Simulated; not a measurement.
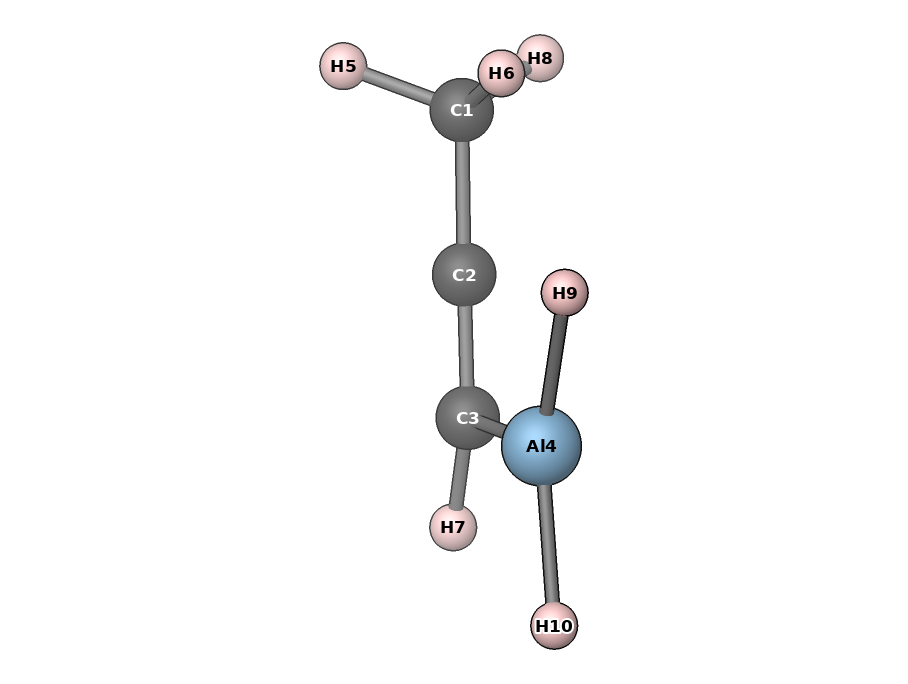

C3 lies behind Al4. The molecule seen a little off the Al4–C3 bond, Al4 in front. Depth is shown by fading: the farther an atom, the more it takes the colour of the background. Charge +1, singlet. Computed geometry: PBE-D4/def2-SVP optimisation. No frequency run is at hand to confirm it as a minimum.

Q: What is the torsion angle H9–Al4–C3–C2? The sign is positive where the front bond must turn clockwise to cover the back bond.

A: 0°, synperiplanar (eclipsed).

Run time: the run behind this (10 atoms in its input) took 48 s on 2 threads of Intel Xeon at 2.3 GHz. The host was shared with other jobs. The program was a development build.
